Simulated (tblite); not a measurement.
## Run report: C$_{3}$H$_{6}$F$_{3}$GeO (charge −1), geometry relaxation

- system: C$_{3}$H$_{6}$F$_{3}$GeO, charge −1
- method: GFN2-xTB geometry optimisation, gas phase (tblite 0.8.0)

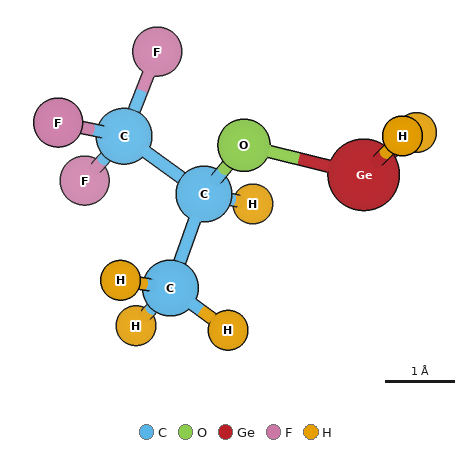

Fig. 1: The starting structure (ball-and-stick view, seen at a tilt). Sticks mark near contacts. Bond lengths as drawn: C–C 1.53 to 1.54 Å, C–F 1.38 to 1.39 Å, C–H 1.10 to 1.12 Å, C–O 1.43 Å, Ge–H 1.53 to 1.56 Å and Ge–O 1.80 Å.

### Input file
```
{"job": {"xc": "GFN2-xTB", "basis": "xTB", "kind": "relax"}, "charge": -1, "multiplicity": 1}
C     -0.993900    -1.073800    -0.433300
C     -0.168800     0.184800    -0.141500
O      0.876900    -0.142200     0.783200
Ge     2.318200    -0.713800    -0.131100
C     -1.036100     1.279700     0.495100
F     -1.598300     0.844900     1.674500
F     -2.047200     1.643900    -0.388100
F     -0.250300     2.400900     0.747100
H     -1.408500    -1.503900     0.507000
H     -0.379800    -1.842800    -0.923000
H     -1.844300    -0.824700    -1.118500
H      0.223300     0.589300    -1.091000
H      2.956800     0.464500    -0.878600
H      3.351300    -1.307300     0.876000
```

The first line tells a small driver script what to run in tblite; the rest is the geometry in Å.

Hardware: 1 CPU thread, shared host.

Launched with:
```bash
OMP_NUM_THREADS=1 python <driver script> task.json out
```

### Log
```
step      E/eV     max force
  0    -812.84573    5.946
  1    -813.70547    4.093
  2    -814.31071    1.317
  3    -814.38218    0.737
  4    -814.40940    0.678
  5    -814.43324    0.595
  6    -814.44935    0.406
  7    -814.46183    0.336
  8    -814.47284    0.296
  9    -814.48315    0.299
 10    -814.49118    0.267
 11    -814.49724    0.185
 12    -814.50211    0.169
 13    -814.50551    0.134
 14    -814.50774    0.147
 15    -814.50950    0.133
 16    -814.51129    0.127
 17    -814.51317    0.124
 18    -814.51494    0.108
 19    -814.51647    0.108
 20    -814.51787    0.089
 21    -814.51930    0.105
 22    -814.52085    0.102
 23    -814.52258    0.138
 24    -814.52455    0.137
 25    -814.52647    0.105
 26    -814.52797    0.094
 27    -814.52905    0.100
 28    -814.53003    0.084
 29    -814.53104    0.082
 30    -814.53202    0.080
 31    -814.53288    0.072
 32    -814.53367    0.066
 33    -814.53443    0.077
 34    -814.53505    0.058
 35    -814.53550    0.051
 36    -814.53592    0.053
 37    -814.53648    0.083
 38    -814.53731    0.095
 39    -814.53838    0.093
 40    -814.53960    0.094
 41    -814.54092    0.101
 42    -814.54239    0.103
 43    -814.54386    0.095
 44    -814.54521    0.112
 45    -814.54652    0.105
 46    -814.54814    0.150
 47    -814.55037    0.172
 48    -814.55315    0.141
 49    -814.55607    0.145
 50    -814.55891    0.129
 51    -814.55431    0.370
 52    -814.56351    0.175
 53    -814.56588    0.126
 54    -814.57329    0.188
 55    -814.57727    0.175
 56    -814.58394    0.316
 57    -814.59141    0.352
 58    -814.59246    0.287
 59    -814.60098    0.134
 60    -814.60494    0.116
 61    -814.60857    0.171
 62    -814.61328    0.290
 63    -814.61549    0.162
 64    -814.62020    0.119
 65    -814.62337    0.229
 66    -814.62725    0.107
 67    -814.63094    0.094
 68    -814.63888    0.162
 69    -814.64303    0.208
 70    -814.64877    0.228
 71    -814.65947    0.219
 72    -814.65966    0.434
 73    -814.66868    0.182
 74    -814.67441    0.110
 75    -814.67758    0.120
 76    -814.68176    0.225
 77    -814.68597    0.173
 78    -814.69196    0.165
 79    -814.69994    0.183
 80    -814.70913    0.261
 81    -814.71805    0.307
 82    -814.72719    0.278
 83    -814.73566    0.182
 84    -814.74165    0.148
 85    -814.74448    0.139
 86    -814.74926    0.133
 87    -814.75203    0.109
 88    -814.75420    0.092
 89    -814.75562    0.092
 90    -814.75665    0.068
 91    -814.75720    0.041
 92    -814.75751    0.033
 93    -814.75769    0.033
 94    -814.75784    0.033
 95    -814.75808    0.037
 96    -814.75852    0.060
 97    -814.75935    0.092
 98    -814.76089    0.118
 99    -814.76350    0.120
100    -814.76673    0.167
101    -814.76960    0.162
102    -814.77265    0.115
103    -814.77447    0.108
104    -814.77629    0.103
105    -814.77779    0.132
106    -814.77910    0.108
107    -814.78029    0.085
108    -814.78129    0.050
109    -814.78173    0.045
110    -814.78214    0.044
111    -814.78252    0.045
112    -814.78292    0.055
113    -814.78329    0.044
114    -814.78359    0.031
115    -814.78387    0.031
116    -814.78412    0.032
117    -814.78433    0.035
118    -814.78454    0.038
119    -814.78483    0.039
120    -814.78532    0.046
121    -814.78613    0.068
122    -814.78720    0.081
123    -814.78832    0.074
124    -814.78943    0.069
125    -814.79047    0.082
126    -814.79149    0.087
127    -814.79262    0.088
128    -814.79388    0.095
129    -814.79460    0.069
130    -814.79500    0.051
131    -814.79524    0.052
132    -814.79545    0.045
133    -814.79564    0.041
134    -814.79577    0.025
135    -814.79587    0.023
136    -814.79593    0.017
137    -814.79597    0.014
138    -814.79600    0.013
139    -814.79603    0.011
140    -814.79606    0.012
141    -814.79608    0.013
142    -814.79611    0.015
143    -814.79615    0.016
144    -814.79621    0.021
145    -814.79629    0.018
146    -814.79636    0.021
147    -814.79643    0.020
148    -814.79649    0.020
149    -814.79655    0.019
150    -814.79659    0.016
151    -814.79662    0.012
152    -814.79664    0.009
153    -814.79665    0.006
154    -814.79666    0.008
155    -814.79667    0.009
156    -814.79668    0.009
157    -814.79669    0.009
158    -814.79670    0.008
159    -814.79670    0.006
160    -814.79671    0.005
161    -814.79671    0.004
162    -814.79671    0.006
163    -814.79672    0.007
164    -814.79672    0.008
165    -814.79673    0.007
166    -814.79674    0.007
167    -814.79675    0.007
168    -814.79675    0.007
169    -814.79676    0.006
170    -814.79676    0.005
171    -814.79676    0.004
172    -814.79676    0.003
173    -814.79676    0.002
```

### Trajectory as extended XYZ (Å, eV, eV/Å), 8 of the 12 frames kept, from step=0 to step=173
```
14
Properties=species:S:1:pos:R:3:forces:R:3 step=0 energy=-812.84573
C    -0.9939   -1.0738   -0.4333   -1.0670  -0.0700  -0.2120
C    -0.1688    0.1848   -0.1415    1.4970  -1.1360   1.4450
O     0.8769   -0.1422    0.7832   -2.7010   2.2510   0.1640
Ge    2.3182   -0.7138   -0.1311   -0.9760  -4.4960  -3.7670
C    -1.0361    1.2797    0.4951    0.8810  -0.3240  -0.0620
F    -1.5983    0.8449    1.6745    0.2720   1.0860  -1.3140
F    -2.0472    1.6439   -0.3881    0.7560   0.0840   1.3470
F    -0.2503    2.4009    0.7471   -1.6240  -1.1390  -0.1230
H    -1.4085   -1.5039    0.5070    0.3840   0.4070  -0.6210
H    -0.3798   -1.8428   -0.9230    0.0270   0.5100   0.3110
H    -1.8443   -0.8247   -1.1185    0.5700  -0.1560   0.5350
H     0.2233    0.5893   -1.0910   -0.0220  -0.0210   0.2960
H     2.9568    0.4645   -0.8786    1.0400   2.0230   0.5460
H     3.3513   -1.3073    0.8760    0.9630   0.9830   1.4540
14
Properties=species:S:1:pos:R:3:forces:R:3 step=31 energy=-814.53288
C    -1.0835   -1.0466   -0.4572    0.0300   0.0120  -0.0070
C    -0.1317    0.1226   -0.1426   -0.0140   0.0220   0.0030
O     0.8807   -0.1963    0.6851   -0.0570  -0.0060  -0.0220
Ge    2.4209   -1.0511   -0.2773    0.0080  -0.0520   0.0470
C    -0.9838    1.2209    0.5080    0.0030   0.0410   0.0170
F    -1.5868    0.8316    1.6465    0.0020   0.0100   0.0030
F    -2.0067    1.6391   -0.2958   -0.0040  -0.0420  -0.0260
F    -0.3163    2.3420    0.8036    0.0680  -0.0030   0.0230
H    -1.4736   -1.4440    0.4788   -0.0020  -0.0060  -0.0600
H    -0.5103   -1.8224   -0.9569   -0.0010  -0.0020   0.0040
H    -1.9023   -0.7201   -1.0986    0.0260  -0.0350   0.0430
H     0.2132    0.5645   -1.1013   -0.0140   0.0220   0.0070
H     3.0809    0.4336   -0.8823   -0.0380   0.0180  -0.0070
H     3.3986   -0.8745    1.0677   -0.0050   0.0220  -0.0260
14
Properties=species:S:1:pos:R:3:forces:R:3 step=47 energy=-814.55037
C    -1.0888   -1.0513   -0.5134   -0.0830  -0.0310  -0.0400
C    -0.1392    0.0951   -0.1397    0.1360  -0.0660   0.0810
O     0.8347   -0.2711    0.7189   -0.0300  -0.0060  -0.0260
Ge    2.4363   -1.1176   -0.1113   -0.0110  -0.0090   0.0550
C    -0.9393    1.2114    0.5325   -0.0410   0.0710   0.0550
F    -1.5566    0.8430    1.6690    0.0210  -0.0690   0.0650
F    -1.9486    1.7050   -0.2431   -0.0050   0.0030  -0.1240
F    -0.1902    2.2768    0.8396   -0.0450   0.0260   0.0110
H    -1.4865   -1.4973    0.3963    0.0040   0.0080  -0.0140
H    -0.5239   -1.8039   -1.0558    0.0750  -0.0070   0.0450
H    -1.9036   -0.7044   -1.1440   -0.0760   0.0780   0.0010
H     0.2479    0.5566   -1.0706    0.0660  -0.0110  -0.0220
H     2.8383    0.3065   -1.0321   -0.0160   0.0160  -0.0280
H     3.4189   -0.5492    1.1316    0.0060  -0.0030  -0.0590
14
Properties=species:S:1:pos:R:3:forces:R:3 step=78 energy=-814.69196
C    -1.1227   -0.9824   -0.6501   -0.0200   0.0270  -0.0740
C    -0.0855   -0.0538   -0.0007   -0.0700   0.0290  -0.1080
O     0.6796   -0.7092    0.9115    0.1330   0.0820  -0.0070
Ge    2.5889   -0.8776    0.5708    0.0340   0.0040   0.0360
C    -0.8068    1.1243    0.6608    0.0510   0.0180   0.0340
F    -1.6019    0.7714    1.6933   -0.0340  -0.0030  -0.0610
F    -1.6269    1.7887   -0.2034   -0.0020  -0.0890   0.0570
F     0.0152    2.0652    1.1378    0.0140  -0.0470   0.0490
H    -1.7075   -1.5136    0.1022    0.1150   0.1120   0.0390
H    -0.5741   -1.7084   -1.2444   -0.0110  -0.0110   0.0180
H    -1.7917   -0.4170   -1.2956   -0.0090  -0.0050  -0.0290
H     0.5293    0.4057   -0.7927   -0.0020  -0.0410  -0.0020
H     2.4180   -0.8421   -1.3498   -0.0890  -0.0520   0.0350
H     3.0855    0.9485    0.4381   -0.1090  -0.0240   0.0140
14
Properties=species:S:1:pos:R:3:forces:R:3 step=94 energy=-814.75784
C    -1.0422   -0.9664   -0.6449   -0.0010   0.0010   0.0010
C    -0.0399   -0.0232    0.0234   -0.0110   0.0180  -0.0080
O     0.7164   -0.6477    0.9734    0.0030   0.0240   0.0230
Ge    2.5959   -0.6809    0.6334    0.0120  -0.0210  -0.0080
C    -0.7948    1.1252    0.6874   -0.0040   0.0010  -0.0070
F    -1.6845    0.7204    1.6225   -0.0110   0.0000  -0.0020
F    -1.5347    1.8484   -0.1957   -0.0060   0.0010   0.0040
F    -0.0055    2.0127    1.3006   -0.0210  -0.0220   0.0120
H    -1.6785   -1.4258    0.1098    0.0060  -0.0040   0.0050
H    -0.4723   -1.7403   -1.1506    0.0090   0.0060   0.0110
H    -1.6545   -0.4297   -1.3668    0.0040   0.0030   0.0000
H     0.5968    0.4424   -0.7427   -0.0060   0.0120  -0.0220
H     2.3814   -1.3224   -1.1682    0.0000  -0.0220  -0.0080
H     2.6159    1.0868   -0.1036    0.0260   0.0050   0.0000
14
Properties=species:S:1:pos:R:3:forces:R:3 step=125 energy=-814.79047
C    -0.8521   -0.9322   -0.5910    0.0140   0.0190   0.0360
C    -0.0202    0.1611    0.0817    0.0030  -0.0110  -0.0320
O     0.8005   -0.3130    1.0646    0.0140  -0.0100  -0.0390
Ge    2.5845   -0.7781    0.5671    0.0000  -0.0160  -0.0420
C    -0.9623    1.1974    0.6967    0.0270  -0.0470  -0.0160
F    -1.8690    0.6814    1.5549    0.0240   0.0070  -0.0050
F    -1.7051    1.8398   -0.2428   -0.0020   0.0250   0.0360
F    -0.3313    2.1653    1.3782   -0.0350  -0.0050  -0.0360
H    -1.4523   -1.4491    0.1557   -0.0350   0.0120  -0.0130
H    -0.1499   -1.6381   -1.0295    0.0030   0.0820   0.0040
H    -1.4910   -0.4994   -1.3587    0.0010  -0.0690  -0.0010
H     0.5562    0.6961   -0.6920    0.0190   0.0070   0.0370
H     2.1328   -1.8524   -0.9849   -0.0110   0.0110   0.0510
H     2.7585    0.7204   -0.6223   -0.0230  -0.0050   0.0220
14
Properties=species:S:1:pos:R:3:forces:R:3 step=141 energy=-814.79608
C    -0.7990   -0.9062   -0.5976   -0.0010  -0.0020   0.0010
C    -0.0162    0.2180    0.0776    0.0030  -0.0060  -0.0070
O     0.8220   -0.2296    1.0591   -0.0010   0.0060  -0.0050
Ge    2.5785   -0.7768    0.5655    0.0030   0.0050   0.0020
C    -0.9938    1.2114    0.7025    0.0050  -0.0010  -0.0020
F    -1.8336    0.6653    1.6057    0.0080  -0.0010   0.0030
F    -1.8074    1.7946   -0.2171   -0.0040   0.0000  -0.0010
F    -0.3948    2.2326    1.3356   -0.0050   0.0030   0.0060
H    -1.3860   -1.4438    0.1451   -0.0090   0.0000  -0.0100
H    -0.0537   -1.5754   -1.0200   -0.0060  -0.0060   0.0090
H    -1.4479   -0.5176   -1.3797    0.0070  -0.0020   0.0000
H     0.5439    0.7779   -0.6905    0.0010   0.0050   0.0050
H     2.0878   -2.0337   -0.8220   -0.0050   0.0000  -0.0020
H     2.6996    0.5828   -0.7863    0.0040  -0.0010   0.0000
14
Properties=species:S:1:pos:R:3:forces:R:3 step=173 energy=-814.79676
C    -0.7968   -0.9033   -0.6007    0.0010   0.0010  -0.0010
C    -0.0157    0.2214    0.0761    0.0000   0.0010   0.0010
O     0.8248   -0.2242    1.0567    0.0010   0.0000   0.0000
Ge    2.5791   -0.7763    0.5631    0.0000   0.0000  -0.0010
C    -0.9955    1.2089    0.7068    0.0000  -0.0010   0.0000
F    -1.8116    0.6588    1.6287    0.0000   0.0010  -0.0010
F    -1.8322    1.7734   -0.2036    0.0000   0.0010   0.0000
F    -0.4004    2.2437    1.3219    0.0000   0.0000  -0.0010
H    -1.4157   -1.4199    0.1308    0.0000   0.0010   0.0010
H    -0.0494   -1.5904   -0.9894    0.0010  -0.0020  -0.0010
H    -1.4146   -0.5186   -1.4090   -0.0010   0.0000  -0.0010
H     0.5422    0.7847   -0.6912   -0.0010   0.0000   0.0010
H     2.0801   -2.0371   -0.8191    0.0000   0.0000   0.0000
H     2.7050    0.5783   -0.7931    0.0000   0.0000   0.0000
```

### Summary

- outcome: converged
- total energy: −814.7968 eV
- wall time: 0.86 s
- peak memory: 0.18 GiB

Hardware: one thread of Intel Xeon Platinum 8581C. The machine was shared with other jobs.
